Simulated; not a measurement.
## The 1T-NiSe2 bilayer (AA) under a gate

Wanted: Fermi level and gate voltage of the 1T-NiSe2 bilayer (AA) as it is charged.

Method: plane-wave DFT, PBE-D3(BJ), built-in PAW.

## (1) The structure

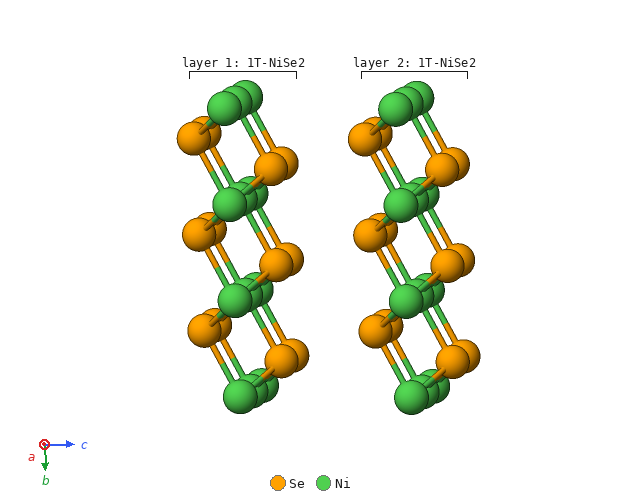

Start, viewed from the side, with the c axis across the page; selenium orange, nickel green. 2×3×1 cells are drawn. Some periodic images of atoms are drawn too.

The cell holds 6 atoms: 4 Se and 2 Ni. Cell: a = 3.550 Å, b = 3.550 Å, c = 46.183 Å, α = 90.0°, β = 90.0°, γ = 120.0°. Regions: layer 1: 1T-NiSe2, 3 atoms (2 Se and 1 Ni); layer 2: 1T-NiSe2, 3 atoms (2 Se and 1 Ni). Vacuum lies along c.

## (2) Relaxing the slab

The starting cell is a guess, so the in-plane lattice and the atoms are relaxed first, with the slab cut off from its images along the normal.

Contents of input.yaml:

```yaml
crystal:
  lattice:
    - [3.55, 0.0, 0.0]
    - [-1.775, 3.0743901834, 0.0]
    - [0.0, 0.0, 46.1829680623]
  atoms:
    - { symbol: Se, position: [0.6666666667, 0.3333333333, 0.4179029805] }
    - { symbol: Ni, position: [0.0, 0.0, 0.442170412] }
    - { symbol: Se, position: [0.3333333333, 0.6666666667, 0.4664378435] }
    - { symbol: Se, position: [0.6666666667, 0.3333333333, 0.5335621565] }
    - { symbol: Ni, position: [0.0, 0.0, 0.557829588] }
    - { symbol: Se, position: [0.3333333333, 0.6666666667, 0.5820970195] }
  periodic: [true, true, false]
kpoints:
  mp_grid: { grid: [12, 12, 1] }
hamiltonian:
  xc: pbe
  dispersion: d3bj
scf:
  occupations: { method: fermi_dirac, width: 0.05 }
  convergence: { dr2_threshold: 1.0e-09 }
relax:
  f_tol: 0.004
  max_steps: 90
  cell: {}
output:
  write_potential: true
  write_density: true
  volumetric_format: npy
```

On the command line:

```sh
$ dft run input.yaml --threads 4 --pin off --max-ram 16384MiB --backend cpu --events-out ev --progress --plain --runs-dir out
```

Numbers of over 12 decimals in the logs are rounded to 6 here.

The log of the run:

```text
Warning: relax.cell: scf.convergence.dr2_threshold = 1e-9 eV is looser than the 1.94073785043e-10 eV advised for a relaxation that steers and ends on the stress (1e-10 eV for each atom of the cell: 6, times the square of relax.cell.stress_2d_tol = 0.05 N/m over 17.6 Å (the atoms' height at the walk's start and 5 Å past either face), 2.844e-2 GPa, over a crystal's default 0.05). What an SCF threshold leaves in a stress goes as its square root, and in the free energy as the threshold itself, and one threshold admits the most on a small cell: [figures from the program's tests cut] Set scf.convergence.dr2_threshold to 1.94073785043e-10 eV or tighter. [rest of the remark cut]
Engine: dft, aarch64-unknown-linux-gnu
Pseudopotentials: kind: paw
Pseudopotential: Se, paw, valence charge 16, recommended cutoff 420 eV (normal), Se.paw
Pseudopotential: Ni, paw, valence charge 18, recommended cutoff 420 eV (normal), Ni.paw
Functional definition: PBE
  parameter kappa = 0.804
  parameter beta = 0.066725
  exchange = pbe_x(kappa = kappa, mu = beta*pi^2/3)
  correlation = pbe_c(beta = beta)
Crystal: 6 atoms, lattice volume = 504.045 Å³
Basis set: ecut = 420 eV, 9713 PW (Γ), exchange–correlation on 48×48×640 points (8 copies of the dense FFT grid, shifted against one another)
Bands: 60, of which v1, the nominal top of the filled ones, is band 50 counted from 1 (49 counted from 0)
Symmetry: 12 space group operations
Space group: P-3m1 (ITA 164), of the structure as read, at distance tolerance 8.0e-5 Å
k-points: 19 of 144
Non-local potential: Se, projectors of the file, l = 0: 2, l = 1: 2, l = 2: 3, l = 3: 1
Non-local potential: Ni, projectors of the file, l = 0: 3, l = 1: 2, l = 2: 3, l = 3: 1
PAW form: soft (Blöchl's): semilocal exchange-correlation on the pseudo side does not see the compensation charge
PAW one-centre angular grid: Se, 590 points (default); XC on 64 Gauss nodes
PAW one-centre angular grid: Ni, 590 points (default); XC on 64 Gauss nodes
Initial density: superposition of atomic densities (neutral atoms: chi_scale 0, normalization atom), corrected by the library's trained network
Initial wavefunctions: pseudopotential atomic-orbital guess
Functional: x = pbe(κ = 0.804, μ = 0.219515), c = pbe(β = 0.066725)
SCF iter   1: F=—  HF=-33558.909314 eV  |F-HF|=—  |Δ(HF+E_count)|=         —  Δρ=2.96e-3  dr2=3.74e-2  ethr=1.77e-3  ⟨swp⟩=14.3  Hψ=6206  notcnv=0  defer=18
preconditioner: auto → LDOS  [metal: Δε(μ)=0.040 eV  Ē_g=9.156 eV  σ=0.050 eV  W_gap=0.20  n_scr=60 (ndim 8)  ℏωp=11.0 eV  f_vac=0.761  D(μ)=2.33/eV (n_scr^D=12)  β→1.0]
SCF iter   2: F=—  HF=-33558.898693 eV  |F-HF|=—  |Δ(HF+E_count)|=   1.06e-2  Δρ=3.58e-3  dr2=4.49e-2  ethr=3.74e-5  ⟨swp⟩=3.8  Hψ=3091  notcnv=0  defer=34
SCF iter   3: F=—  HF=-33558.896714 eV  |F-HF|=—  |Δ(HF+E_count)|=   1.98e-3  Δρ=1.24e-3  dr2=5.09e-3  ethr=3.74e-5  ⟨swp⟩=3.1  Hψ=1781  notcnv=0  defer=34
SCF iter   4: F=—  HF=-33558.896249 eV  |F-HF|=—  |Δ(HF+E_count)|=   4.65e-4  Δρ=6.73e-5  dr2=3.57e-5  ethr=5.09e-6  ⟨swp⟩=3.1  Hψ=1826  notcnv=0  defer=34
SCF iter   5: F=—  HF=-33558.896268 eV  |F-HF|=—  |Δ(HF+E_count)|=   1.86e-5  Δρ=1.74e-5  dr2=3.42e-6  ethr=3.57e-8  ⟨swp⟩=3.4  Hψ=2018  notcnv=0  defer=34
SCF iter   6: F=—  HF=-33558.896322 eV  |F-HF|=—  |Δ(HF+E_count)|=   5.46e-5  Δρ=2.68e-5  dr2=2.40e-6  ethr=3.42e-9  ⟨swp⟩=3.1  Hψ=2473  notcnv=0  defer=34
SCF iter   7: F=—  HF=-33558.896322 eV  |F-HF|=—  |Δ(HF+E_count)|=   4.91e-8  Δρ=5.56e-6  dr2=1.25e-7  ethr=2.40e-9  ⟨swp⟩=2.6  Hψ=1765  notcnv=0  defer=34
SCF iter   8: F=—  HF=-33558.896323 eV  |F-HF|=—  |Δ(HF+E_count)|=   3.14e-7  Δρ=9.18e-7  dr2=5.93e-9  ethr=1.25e-10  ⟨swp⟩=2.7  Hψ=1917  notcnv=0  defer=34
SCF iter   9: F=—  HF=-33558.896323 eV  |F-HF|=—  |Δ(HF+E_count)|=   1.10e-7  Δρ=1.02e-6  dr2=4.08e-9  ethr=1.00e-12  ⟨swp⟩=12.1  Hψ=9000  notcnv=0
SCF iter  10: F=-33558.896323 eV  HF=-33558.896323 eV  |F-HF|=9.64e-9  |Δ(HF+E_count)|=   8.08e-9  Δρ=2.43e-7  dr2=1.85e-10  ethr=1.00e-12  ⟨swp⟩=9.0  Hψ=7627  notcnv=0
SCF 1 converged in 10 iterations: F = -33558.896323 eV  dr2 = 1.85e-10
  greatest PAW one-centre occupation: 1.000 electrons in one spin orbital (limit 2), on the Ni atom at site 4 (counted from 0), in its partial waves of l = 1
relax step   1: F+E_penalty+E_count = -33558.89632261 eV  Δ(F+E_penalty+E_count) = +0.000e0 eV  max|allowed force component| = 1.327e0 eV/Å  Δτ_max = 0.0000 Å  P = +4.149 N/m  Ω = 504.045 Å³  fix = [c, alpha, beta]  reactions: c +0.000 N/m  (10 SCF iters, accepted)
Crystal: 6 atoms, lattice volume = 492.691 Å³
Basis set: ecut = 420 eV, 9569 PW (Γ), exchange–correlation on 48×48×640 points (8 copies of the dense FFT grid, shifted against one another)
Initial density: handed on by an earlier stage of this run
Initial wavefunctions: those handed on with the density
iter 1 solved again at ethr=7.65e-5 eV; its pass at ethr=3.10e-3 eV (dr2=7.65e-2 eV) is discarded
SCF iter   1: F=—  HF=-33559.229178 eV  |F-HF|=—  |Δ(HF+E_count)|=         —  Δρ=8.69e-3  dr2=7.79e-2  ethr=7.65e-5  ⟨swp⟩=4.2  Hψ=6817  notcnv=0
preconditioner: auto → LDOS  [metal: Δε(μ)=0.028 eV  Ē_g=8.987 eV  σ=0.050 eV  W_gap=0.14  n_scr=60 (ndim 8)  ℏωp=11.1 eV  f_vac=0.758  D(μ)=2.67/eV (n_scr^D=14)  β→1.0]
SCF iter   2: F=—  HF=-33559.255471 eV  |F-HF|=—  |Δ(HF+E_count)|=   2.63e-2  Δρ=1.97e-3  dr2=2.11e-2  ethr=7.65e-5  ⟨swp⟩=3.7  Hψ=2698  notcnv=0
SCF iter   3: F=—  HF=-33559.251911 eV  |F-HF|=—  |Δ(HF+E_count)|=   3.56e-3  Δρ=9.80e-4  dr2=3.78e-3  ethr=2.11e-5  ⟨swp⟩=3.7  Hψ=2841  notcnv=0  defer=7
SCF iter   4: F=—  HF=-33559.251086 eV  |F-HF|=—  |Δ(HF+E_count)|=   8.25e-4  Δρ=4.41e-4  dr2=6.91e-4  ethr=3.78e-6  ⟨swp⟩=3.3  Hψ=2393  notcnv=0  defer=10
SCF iter   5: F=—  HF=-33559.251055 eV  |F-HF|=—  |Δ(HF+E_count)|=   3.17e-5  Δρ=1.31e-4  dr2=5.55e-5  ethr=6.91e-7  ⟨swp⟩=1.9  Hψ=1531  notcnv=0  defer=10
SCF iter   6: F=—  HF=-33559.251095 eV  |F-HF|=—  |Δ(HF+E_count)|=   4.04e-5  Δρ=4.43e-5  dr2=6.88e-6  ethr=5.55e-8  ⟨swp⟩=2.4  Hψ=1766  notcnv=0  defer=10
SCF iter   7: F=—  HF=-33559.251159 eV  |F-HF|=—  |Δ(HF+E_count)|=   6.41e-5  Δρ=6.90e-6  dr2=2.43e-7  ethr=6.88e-9  ⟨swp⟩=2.6  Hψ=1662  notcnv=0  defer=11
SCF iter   8: F=—  HF=-33559.251160 eV  |F-HF|=—  |Δ(HF+E_count)|=   1.04e-6  Δρ=5.48e-6  dr2=1.03e-7  ethr=2.43e-10  ⟨swp⟩=3.0  Hψ=2063  notcnv=0  defer=11
SCF iter   9: F=—  HF=-33559.251160 eV  |F-HF|=—  |Δ(HF+E_count)|=   4.89e-8  Δρ=1.73e-6  dr2=1.10e-8  ethr=1.03e-10  ⟨swp⟩=2.0  Hψ=1605  notcnv=0  defer=12
[...]
SCF iter   8: F=—  HF=-33559.314991 eV  |F-HF|=—  |Δ(HF+E_count)|=   8.21e-6  Δρ=5.52e-6  dr2=1.18e-7  ethr=4.64e-10  ⟨swp⟩=2.9  Hψ=1900  notcnv=0  defer=37
SCF iter   9: F=—  HF=-33559.314990 eV  |F-HF|=—  |Δ(HF+E_count)|=   5.66e-7  Δρ=7.60e-7  dr2=1.70e-9  ethr=1.18e-10  ⟨swp⟩=3.0  Hψ=1976  notcnv=0  defer=37
SCF iter  10: F=—  HF=-33559.314990 eV  |F-HF|=—  |Δ(HF+E_count)|=   1.43e-7  Δρ=7.33e-7  dr2=1.79e-9  ethr=1.00e-12  ⟨swp⟩=11.7  Hψ=8641  notcnv=0
SCF iter  11: F=-33559.314990 eV  HF=-33559.314990 eV  |F-HF|=1.67e-10  |Δ(HF+E_count)|=   1.54e-8  Δρ=5.22e-7  dr2=8.58e-10  ethr=1.00e-12  ⟨swp⟩=7.9  Hψ=6834  notcnv=0
SCF 3 converged in 11 iterations: F = -33559.314990 eV  dr2 = 8.58e-10
relax step   3: F+E_penalty+E_count = -33559.31499030 eV  Δ(F+E_penalty+E_count) = -6.383e-2 eV  max|allowed force component| = 1.148e-1 eV/Å  Δτ_max = 0.1939 Å  P = +0.529 N/m  Ω = 491.745 Å³  energy of the carried Pulay correction = +4.259e-4 eV  fix = [c, alpha, beta]  reactions: c +0.000 N/m  (11 SCF iters, accepted)
[...]
relax step   4: F+E_penalty+E_count = -33559.31917661 eV  Δ(F+E_penalty+E_count) = -4.186e-3 eV  max|allowed force component| = 3.798e-2 eV/Å  Δτ_max = 0.0160 Å  P = +0.229 N/m  Ω = 495.125 Å³  energy of the carried Pulay correction = +3.078e-4 eV  fix = [c, alpha, beta]  reactions: c +0.000 N/m  (8 SCF iters, accepted)
[...]
relax step   5: F+E_penalty+E_count = -33559.31999341 eV  Δ(F+E_penalty+E_count) = -8.168e-4 eV  max|allowed force component| = 8.845e-3 eV/Å  Δτ_max = 0.0242 Å  P = -0.046 N/m  Ω = 498.312 Å³  energy of the carried Pulay correction = +1.972e-4 eV  fix = [c, alpha, beta]  reactions: c -0.000 N/m  (8 SCF iters, accepted)
[...]
relax step   6: F+E_penalty+E_count = -33559.32006809 eV  Δ(F+E_penalty+E_count) = -7.469e-5 eV  max|allowed force component| = 1.454e-3 eV/Å  Δτ_max = 0.0051 Å  P = -0.001 N/m  Ω = 497.696 Å³  energy of the carried Pulay correction = +2.185e-4 eV  fix = [c, alpha, beta]  reactions: c -0.000 N/m  (7 SCF iters, accepted)
Initial wavefunctions: pseudopotential atomic-orbital guess (no wavefunctions were taken with the density)
iter 1 solved again at ethr=1.42e-6 eV; its pass at ethr=3.10e-3 eV (dr2=1.42e-3 eV) is discarded
SCF iter   1: F=—  HF=-33559.319837 eV  |F-HF|=—  |Δ(HF+E_count)|=         —  Δρ=7.46e-6  dr2=1.01e-7  ethr=1.42e-6  ⟨swp⟩=5.4  Hψ=10147  notcnv=0
eigensolver tolerance schedule: the retry pair's looser diagonalisation over-reported the residual by 14064.49 of it (diagonalisation noise at an unbounded share of the residual, at the tolerance the schedule requests for it); recorded, not acted on — ethr = c·dr2/N_el stays at c = 1.0e-1
preconditioner: auto → LDOS  [metal: Δε(μ)=0.023 eV  Ē_g=9.072 eV  σ=0.050 eV  W_gap=0.12  n_scr=60 (ndim 8)  ℏωp=11.0 eV  f_vac=0.767  D(μ)=2.88/eV (n_scr^D=14)  β→1.0]
SCF iter   2: F=—  HF=-33559.319877 eV  |F-HF|=—  |Δ(HF+E_count)|=   3.98e-5  Δρ=4.27e-5  dr2=5.46e-6  ethr=1.01e-10  ⟨swp⟩=5.6  Hψ=4189  notcnv=0
SCF iter   3: F=—  HF=-33559.319875 eV  |F-HF|=—  |Δ(HF+E_count)|=   1.26e-6  Δρ=1.28e-5  dr2=5.22e-7  ethr=1.01e-10  ⟨swp⟩=2.9  Hψ=2505  notcnv=0
SCF iter   4: F=—  HF=-33559.319876 eV  |F-HF|=—  |Δ(HF+E_count)|=   4.85e-7  Δρ=4.68e-6  dr2=7.10e-8  ethr=1.01e-10  ⟨swp⟩=2.7  Hψ=2243  notcnv=0
iter 5 met the thresholds in force, and the SCF goes on: an eigenvalue changes by 6.47 meV, over its tolerance of 1.13 meV (output.eigenvalues, Limitations)
SCF iter   5: F=-33559.319876 eV  HF=-33559.319876 eV  |F-HF|=4.74e-8  |Δ(HF+E_count)|=   4.98e-9  Δρ=2.55e-7  dr2=3.42e-10  ethr=1.00e-12  ⟨swp⟩=16.1  Hψ=10683  notcnv=0
SCF iter   6: F=-33559.319876 eV  HF=-33559.319876 eV  |F-HF|=8.15e-9  |Δ(HF+E_count)|=   3.86e-8  Δρ=6.16e-8  dr2=8.29e-12  ethr=1.00e-12  ⟨swp⟩=9.6  Hψ=7920  notcnv=0
SCF 7 converged in 6 iterations: F = -33559.319876 eV  dr2 = 8.29e-12
relax step   7: F+E_penalty+E_count = -33559.31987593 eV  Δ(F+E_penalty+E_count) = +1.922e-4 eV  max|allowed force component| = 1.410e-3 eV/Å  Δτ_max = 0.0000 Å  P = -0.002 N/m  Ω = 497.696 Å³  fix = [c, alpha, beta]  reactions: c -0.000 N/m  stress off target by 2.07e-3 N/m on what of the cell is left free  SCF on the basis re-selected at this cell (its energy is not comparable with the rows above)  (6 SCF iters)
basis re-selected at this cell: Δ(F+E_penalty+E_count) = +1.922e-4 eV, ΔP = -0.001 N/m vs the last step (what re-selecting the basis moved, of the pressure what is left beyond the Pulay correction that the steps carried, after the strain that the cell walked since its last selection, with what the two solves' SCF thresholds leave and, on support functions, any second-order correction that the steps lacked; it is no m [...]
SCF converged after 6 iterations
an eigenvalue changed by more than its tolerance at an iteration that met the thresholds in force, so the SCF went on 1 time: the last check found none over its tolerance
Free energy (F): -33559.319876 eV
Harris-Foulkes:  -33559.319876 eV  (|F-HF|=8.15e-9)
Internal energy: -33559.296416 eV  (E = F + TS)
E sigma→0 (E₀):  -33559.308146 eV
Entropy (-TS):   -0.023460 eV (-3.910 meV/atom)
Fermi energy:    -5.064774 eV
--- Per-component energies (eV) ---
  E_band       = -3834.530812
  E_kinetic    = 1038.418396
  E_local      = -733151.258429  (includes V_loc(G=0)·N_el)
  E_nonlocal   = -1110.018132
  E_hartree    = 365088.314792
  E_xc         = -586.575875
  E_vxc        = -611.758122  (∫ρ·V_xc dr)
  E_paw        = -10905.617084  (= ΣΔE_a)
  E_vpaw       = -176.543575  (= ΣTr[D̂ρ^β])
  E_aug_tail   = -0.001275  (compensation charges beyond the density's cutoff)
  E_ewald      = 346069.503881
  E_disp       = -2.062690  (pairwise vdW)
  E_smearing   = -0.023460  (= −TS)
  E_closure    = 0.000000  (closes the sum)
  Σ components = -33559.319876   (vs F -33559.319876, Δ=0.00e0)
--- Forces (eV/Å), atoms counted from 1 ---
  atom   1  Se     0.00000000     0.00000000     0.00068963
  atom   2  Ni     0.00000000    -0.00000000     0.00068193
  atom   3  Se     0.00000000    -0.00000000    -0.00141030
  atom   4  Se     0.00000000     0.00000000     0.00141030
  atom   5  Ni    -0.00000000     0.00000000    -0.00068193
  atom   6  Se    -0.00000000     0.00000000    -0.00068963
  max |Σ_I F_I| component: 2.31e-18 eV/Å
--- 2D stress c σ (N/m, compression-positive) ---
       -0.002068      -0.000000      -0.000000
        0.000000      -0.002068      -0.000000
       -0.000000      -0.000000      -0.000000
  P = ½ c Tr σ = -0.0021 N/m
--- Band table (eV; the first three rows and the last of 19) ---
  k-point 0: bands = [... 46 lower, -5.4218, -5.0605, -5.0605, -4.3456, -3.7347, -3.7347, -3.3758, -3.3758, ... 6 higher]
  k-point 1: bands = [... 46 lower, -5.5429, -5.4525, -5.1510, -4.3382, -3.9556, -3.7993, -3.7320, -3.3875, ... 6 higher]
  k-point 2: bands = [... 46 lower, -5.8568, -5.7601, -5.4400, -5.2084, -4.5212, -3.9234, -3.7421, -3.3991, ... 6 higher]
  k-point 18: bands = [... 46 lower, -6.8293, -6.8293, -6.5920, -6.5920, -5.0167, -5.0167, -3.7485, -3.7485, ... 6 higher]
  the weakly bound empty levels are not read free of the cell's end (no_gap_told)
--- Relaxed structure (6 steps of the walk, 6 accepted, 1 SCFs on fresh bases) ---
  F+E_penalty+E_count = -33559.31987593 eV   max|allowed force component| = 1.410e-3 eV/Å   (the final SCF, on the basis selected at the relaxed cell)
  cell:  # Å, volume = 497.6963 Å³
    - [3.527573, 0, 0]
    - [-1.763786, 3.054968, 0]
    - [0, 0, 46.1829680623]
  atoms:
    - { symbol: Se, position: [0.666667, 0.333333, 0.421174] }
    - { symbol: Ni, position: [1.7257419260435911e-18, 3.4514838520871822e-18, 0.448379] }
    - { symbol: Se, position: [0.333333, 0.666667, 0.474771] }
    - { symbol: Se, position: [0.666667, 0.333333, 0.525229] }
    - { symbol: Ni, position: [-1.725741926043591e-18, -3.4514838520871822e-18, 0.551621] }
    - { symbol: Se, position: [0.333333, 0.666667, 0.578826] }
```

Elapsed: 67 s, on 4 threads of Arm Neoverse V1, shared host; peak memory 1.3 GiB.

This run has no spin polarisation, although Ni can carry a moment.

Step by step:

| step | energy less that of the first step (eV) | largest force component (eV/Å) | volume (Å³) |
| --- | --- | --- | --- |
| 1 | 0.0000 | 1.3267 | 504.04 |
| 2 | -0.3548 | 0.2203 | 492.69 |
| 3 | -0.4187 | 0.1148 | 491.74 |
| 4 | -0.4229 | 0.0380 | 495.12 |
| 5 | -0.4237 | 0.0088 | 498.31 |
| 6 | -0.4237 | 0.0015 | 497.70 |
| 7* | -0.4236 | 0.0014 | 497.70 |

Relaxation steps marked * repeat the geometry before them on a plane-wave basis chosen anew for their cell, so energy and pressure can jump there.

The run keeps the 12 symmetry operations that it works with, so distortions that break them were not tested.

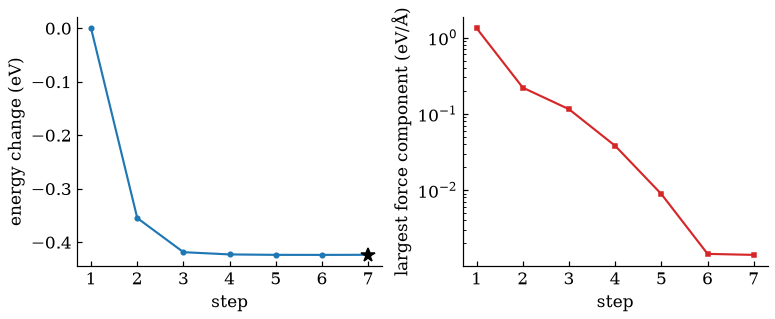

Energy and largest force along the relaxation. Stars mark steps on a basis chosen anew.

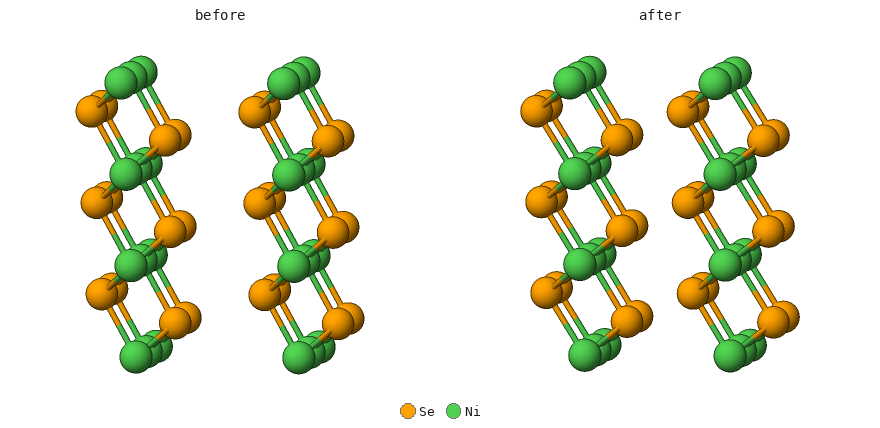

Before and after, at one scale.

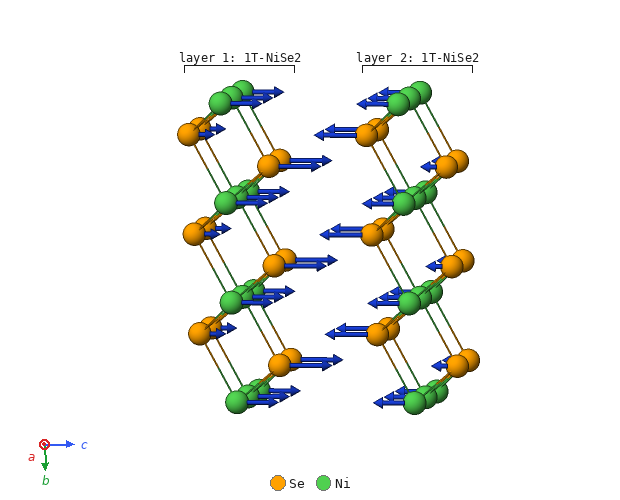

Displacements in the relaxation, exaggerated, measured against the changing cell; the longest in the cell stands for 0.38 Å. 2×3×1 cells are drawn. Some periodic images of atoms are drawn too.

| cell as run | before | after | change |
| --- | --- | --- | --- |
| a (Å) | 3.550 | 3.528 | -0.6 % |
| b (Å) | 3.550 | 3.528 | -0.6 % |

The atoms that moved most (Å, along periodic axes as changes of fractional coordinates times the final cell, across vacuum about the mean position):

| atom | dx | dy | dz | length |
| --- | --- | --- | --- | --- |
| Se3 | 0.000 | 0.000 | 0.385 | 0.385 |
| Se4 | 0.000 | 0.000 | -0.385 | 0.385 |
| Ni5 | 0.000 | 0.000 | -0.287 | 0.287 |
| Ni2 | 0.000 | 0.000 | 0.287 | 0.287 |
| Se6 | 0.000 | 0.000 | -0.151 | 0.151 |
| Se1 | 0.000 | 0.000 | 0.151 | 0.151 |

Final coordinates:

```xyz
6
Lattice="3.5276 0.0000 0.0000 -1.7638 3.0550 0.0000 0.0000 0.0000 46.1830" Properties=species:S:1:pos:R:3
Se    1.7638    1.0183   19.4511
Ni    0.0000    0.0000   20.7075
Se    0.0000    2.0366   21.9263
Se    1.7638    1.0183   24.2566
Ni    0.0000    0.0000   25.4755
Se    0.0000    2.0366   26.7319
```

This step gave:

```
energy at zero smearing : -33559.3081 eV
```

The lattice constant a goes from 3.550 to 3.528 Å.

(Continued in part 2 of 3.)

[Logs are printed without paths, hosts, clocks, repeated set-up lines and the standing remarks that a program may print on its own settings, such as how far it seeks lower states.]

[Hosts, paths, dates, database ids (printed as entryN), source tags and the programs' standing remarks are cut or masked in the printed files.]

[Maps of the electrostatic potential energy from the program leave out the sawtooth potential of an applied field or a dipole correction, so their vacuum need not be flat; planar profiles and work functions include it.]
